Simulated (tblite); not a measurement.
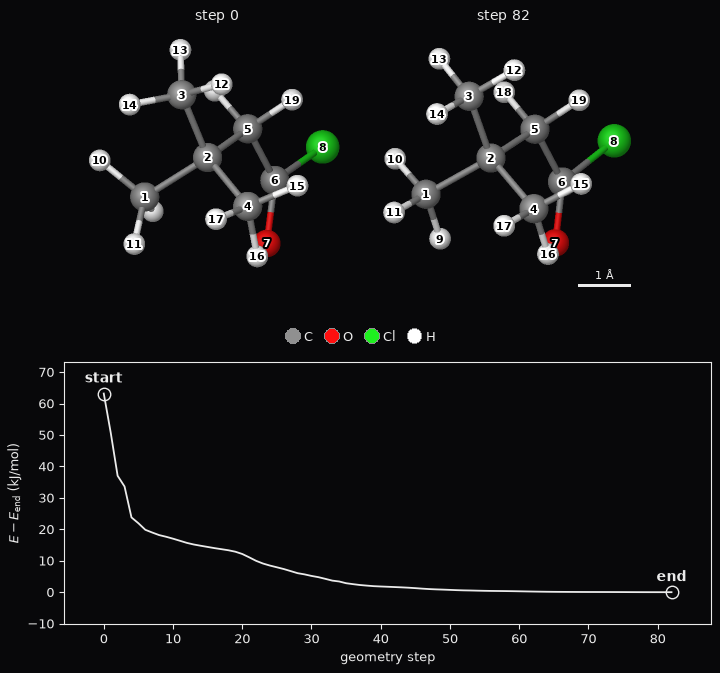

First and last geometry of a relaxation of C₆H₁₁ClO, with the history of the run. Style: ball-and-stick. Shown from a free direction.

All numbers below come from tblite 0.8.0, GFN2-xTB geometry optimisation, gas phase. 

**Read the history and describe the run.**

It converged. Over 82 geometry steps the energy falls by 63.2 kJ/mol. The largest move after the best rigid fit is that of H11, 0.81 Å. Largest moves by element: H 0.81 Å, Cl 0.21 Å, O 0.13 Å, C 0.11 Å. Some distances before and after: C6–O7 1.228 → 1.182 Å, C2–C5 1.496 → 1.542 Å, C1–H10 1.120 → 1.088 Å, C2–C4 1.498 → 1.529 Å. Bond angles that change, for instance: C5–C6–Cl8 116.3° → 110.3°, C5–C6–O7 125.5° → 131.1°, C2–C1–H10 105.9° → 110.7°. Among other motions, groups turn about C1–C2 by about 45°, C2–C3 by about 30°.

```json
{"step": "0", "E − E(0), kJ/mol": "0.00"}
{"step": "1", "E − E(0), kJ/mol": "-12.39"}
{"step": "2", "E − E(0), kJ/mol": "-26.15"}
{"step": "3", "E − E(0), kJ/mol": "-29.56"}
{"step": "4", "E − E(0), kJ/mol": "-39.40"}
{"step": "5", "E − E(0), kJ/mol": "-41.24"}
{"step": "6", "E − E(0), kJ/mol": "-43.33"}
{"step": "7", "E − E(0), kJ/mol": "-44.20"}
{"step": "8", "E − E(0), kJ/mol": "-45.02"}
{"step": "9", "E − E(0), kJ/mol": "-45.55"}
{"step": "10", "E − E(0), kJ/mol": "-46.16"}
{"step": "14", "E − E(0), kJ/mol": "-48.41"}
{"step": "18", "E − E(0), kJ/mol": "-49.84"}
{"step": "21", "E − E(0), kJ/mol": "-52.08"}
{"step": "25", "E − E(0), kJ/mol": "-55.25"}
{"step": "29", "E − E(0), kJ/mol": "-57.51"}
{"step": "33", "E − E(0), kJ/mol": "-59.49"}
{"step": "37", "E − E(0), kJ/mol": "-60.89"}
{"step": "40", "E − E(0), kJ/mol": "-61.36"}
{"step": "44", "E − E(0), kJ/mol": "-61.74"}
{"step": "48", "E − E(0), kJ/mol": "-62.28"}
{"step": "52", "E − E(0), kJ/mol": "-62.59"}
{"step": "55", "E − E(0), kJ/mol": "-62.74"}
{"step": "59", "E − E(0), kJ/mol": "-62.85"}
{"step": "63", "E − E(0), kJ/mol": "-63.01"}
{"step": "67", "E − E(0), kJ/mol": "-63.09"}
{"step": "71", "E − E(0), kJ/mol": "-63.12"}
{"step": "74", "E − E(0), kJ/mol": "-63.13"}
{"step": "78", "E − E(0), kJ/mol": "-63.16"}
{"step": "82", "E − E(0), kJ/mol": "-63.17"}
```
